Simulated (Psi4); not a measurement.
**HF/6-31+G(d) (Cartesian functions) run of MgO (magnesium oxide)**

Aim: the electrostatic solvation energy at fixed shape (IEF-PCM, ethanol) of MgO (magnesium oxide) at HF/6-31+G* (Cartesian functions), from 2 runs. 

Program for the calculation: Psi4 1.11.

## (1) Starting point

MgO has 2 atoms, charge 0, and is taken as a singlet. As SMILES, `[O]=[Mg]`. The shape comes from GFN2-xTB, which is rough for such elements, and wasn't checked as a minimum.

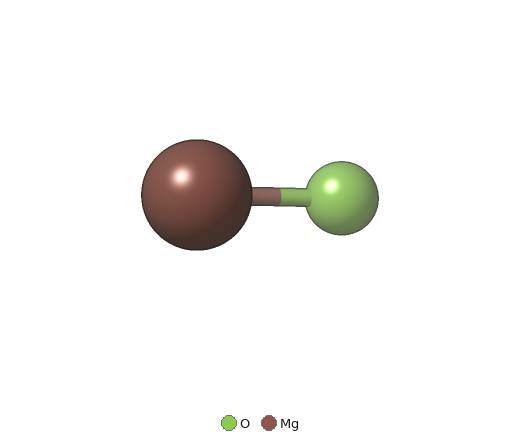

Viewed from a chosen angle; oxygen green, magnesium brown.

## (2) The energy at HF/6-31+G(d) (Cartesian functions)

The input, input.json:

```json
{
 "schema_name": "qcschema_input",
 "schema_version": 1,
 "molecule": {
  "schema_name": "qcschema_molecule",
  "schema_version": 2,
  "symbols": ["O", "Mg"],
  "geometry": [0.0, 0.0, 0.0, 0.0, 0.0, 3.1028736],
  "molecular_charge": 0,
  "molecular_multiplicity": 1,
  "fix_symmetry": "c1"
 },
 "driver": "energy",
 "model": {
  "method": "scf",
  "basis": "6-31+G*"
 },
 "keywords": {
  "scf_type": "pk"
 }
}
```

On the command line:

```
psi4 --qcschema input.json -n 1 --memory 1600MB
```

stdout (excerpt; [...] marks lines left out):

```text
[...]
  Running in c1 symmetry.
[...]
  Nuclear repulsion =   30.939062422652341
[...]
  Multiplicity = 1
[...]
  Nalpha       = 10
  Nbeta        = 10
[...]
    Number of basis functions: 42
[...]
   @RHF iter   1:  -273.95322803945828   -5.49518e-01   2.03966e-02 DIIS/ADIIS
[...]
   @RHF iter  11:  -274.32665079106891   -7.93273e-09   2.20078e-07 DIIS
[...]
    Orbital Energies [Eh]
    ---------------------
    Doubly Occupied:
       1A    -49.031207     2A    -20.442283     3A     -3.786238
       4A     -2.303440     5A     -2.302356     6A     -2.302356
       7A     -1.084391     8A     -0.348752     9A     -0.348752
      10A     -0.328361
[...]
  @RHF Final Energy:  -274.32665079106891
   => Energetics <=
    Nuclear Repulsion Energy =             30.9390624226523414
    One-Electron Energy =                -445.9751664288544362
    Two-Electron Energy =                 140.7094532151331805
    Total Energy =                       -274.3266507910689143
[...]
 Multipole Moments:
 ------------------------------------------------------------------------------------
     Multipole            Electronic (a.u.)      Nuclear  (a.u.)        Total (a.u.)
 ------------------------------------------------------------------------------------
 L = 1.  Multiply by 2.5417464519 to convert [e a0] to [Debye]
 Dipole X            :         -0.0000000            0.0000000           -0.0000000
 Dipole Y            :          0.0000000            0.0000000            0.0000000
 Dipole Z            :          3.6200633            0.0045512            3.6246145
 Magnitude           :                                                    3.6246145
[...]
```

The result, in JSON:

```text
{
 "driver": "energy",
 "model": {
  "method": "scf",
  "basis": "6-31+G*"
 },
 "success": true,
 "return_result": -274.3266507910689,
 "properties": {
  "calcinfo_nbasis": 42,
  "calcinfo_nmo": 42,
  "calcinfo_nalpha": 10,
  "calcinfo_nbeta": 10,
  "calcinfo_natom": 2,
  "nuclear_repulsion_energy": 30.93906242265234,
  "return_energy": -274.3266507910689,
  "scf_one_electron_energy": -445.97516642885444,
  "scf_two_electron_energy": 140.70945321513318,
  "scf_dipole_moment": [-6.183166643435306e-15, 2.1891368168000478e-15, 3.6246144946109595],
  "scf_total_energy": -274.3266507910689,
  "scf_iterations": 11
 }
}
```

It took 2.5 s on 1 thread of Intel Xeon Platinum 8175M at 2.50GHz (Skylake/Cascade Lake), shared host; peak memory 0.22 GiB.

## (3) The energy at HF/6-31+G(d) (Cartesian functions, IEF-PCM ethanol)

The input, mgo.xyz:

```xyz
2
MgO
O      0.000000     0.000000     0.000000
Mg     0.000000     0.000000     1.641970
```

The input, run.py:

```python
import psi4

psi4.set_memory(1600000000)
psi4.set_num_threads(1)
psi4.set_output_file('run.log', False)

with open('mgo.xyz') as f:
    atoms = ''.join(f.readlines()[2:])
geom = psi4.geometry('0 1\n' + atoms + 'symmetry c1')

psi4.set_options({
    'basis': '6-31+G*',
    'scf_type': 'pk',
    'pcm': True,
})
psi4.pcm_helper("""
  Units = Angstrom
  Medium {
    SolverType = IEFPCM
    Solvent = Ethanol
  }
  Cavity {
    Type = GePol
    RadiiSet = UFF
    Scaling = False
    Area = 0.3
    Mode = Implicit
  }
""")

result, w = psi4.energy('scf', molecule=geom, return_wfn=True)
print('E =', round(result, 9))
for k, v in sorted(psi4.core.scalar_variables().items()):
    print(f'{k:45s} {v:18.10f}')
```

On the command line:

```
python run.py
```

run.log (excerpt; [...] marks lines left out):

```text
[...]
  Running in c1 symmetry.
[...]
  Nuclear repulsion =   30.939062360652148
[...]
  Multiplicity = 1
[...]
  Nalpha       = 10
  Nbeta        = 10
[...]
   @RHF iter   1:  -274.18472731933917   -7.10555e-01   2.02802e-02 DIIS/ADIIS
[...]
   @RHF iter   8:  -274.50547104693612   -1.28571e-08   4.57239e-07 DIIS
[...]
    Orbital Energies [Eh]
    ---------------------
    Doubly Occupied:
       1A    -48.945387     2A    -20.405184     3A     -3.692180
       4A     -2.214781     5A     -2.212088     6A     -2.212088
       7A     -1.072410     8A     -0.368572     9A     -0.337302
      10A     -0.337302
[...]
  @RHF Final Energy:  -274.50547104693612
   => Energetics <=
    Nuclear Repulsion Energy =             30.9390623606521480
    One-Electron Energy =                -445.9843778385151722
    Two-Electron Energy =                 140.7700955261394142
    PCM Polarization Energy =              -0.2302510952125168
    Total Energy =                       -274.5054710469361225
[...]
 Multipole Moments:
 ------------------------------------------------------------------------------------
     Multipole            Electronic (a.u.)      Nuclear  (a.u.)        Total (a.u.)
 ------------------------------------------------------------------------------------
 L = 1.  Multiply by 2.5417464519 to convert [e a0] to [Debye]
 Dipole X            :         -0.0000000            0.0000000           -0.0000000
 Dipole Y            :          0.0000000            0.0000000            0.0000000
 Dipole Z            :          5.7655189            0.0045512            5.7700702
 Magnitude           :                                                    5.7700702
[...]
```

The script printed:

```text
E = -274.505471047
CURRENT ENERGY                                   -274.5054710469
CURRENT REFERENCE ENERGY                         -274.5054710469
DD SOLVATION ENERGY                                 0.0000000000
HF KINETIC ENERGY                                 274.0969697708
HF POTENTIAL ENERGY                              -548.6024408177
HF TOTAL ENERGY                                  -274.2752199517
NUCLEAR REPULSION ENERGY                           30.9390623607
ONE-ELECTRON ENERGY                              -445.9843778385
PCM POLARIZATION ENERGY                            -0.2302510952
PE ENERGY                                           0.0000000000
SCF ITERATION ENERGY                             -274.5054710469
SCF ITERATIONS                                      8.0000000000
SCF TOTAL ENERGY                                 -274.5054710469
TWO-ELECTRON ENERGY                               140.7700955261
```

It took 2.6 s on 1 thread of Intel Xeon Platinum 8175M at 2.50GHz (Skylake/Cascade Lake), shared host; peak memory 0.22 GiB.

## (4) What came out

Level: HF/6-31+G* (Cartesian functions).

| quantity | value |
| --- | --- |
| gas phase: total energy | -274.32665 Eh |
| gas phase: dipole moment | 9.21 D |
| gas phase: HOMO energy | -8.94 eV |
| gas phase: LUMO energy | -1.41 eV |
| gas phase: HOMO–LUMO gap | 7.53 eV |
| IEF-PCM, ethanol: total energy | -274.50547 Eh |
| IEF-PCM, ethanol: dipole moment | 14.67 D |
| IEF-PCM, ethanol: HOMO energy | -9.18 eV |
| IEF-PCM, ethanol: LUMO energy | 0.57 eV |
| IEF-PCM, ethanol: HOMO–LUMO gap | 9.75 eV |
| IEF-PCM, ethanol: solvent term in the energy | -604.5 kJ/mol |
| energy change from gas to solvent at fixed shape | -4.866 eV |

In words: The solvent model (IEF-PCM, ethanol) lowers the energy by 4.87 eV (−112 kcal/mol) at the same shape. It holds the electrostatic part alone, without cavity or dispersion terms.
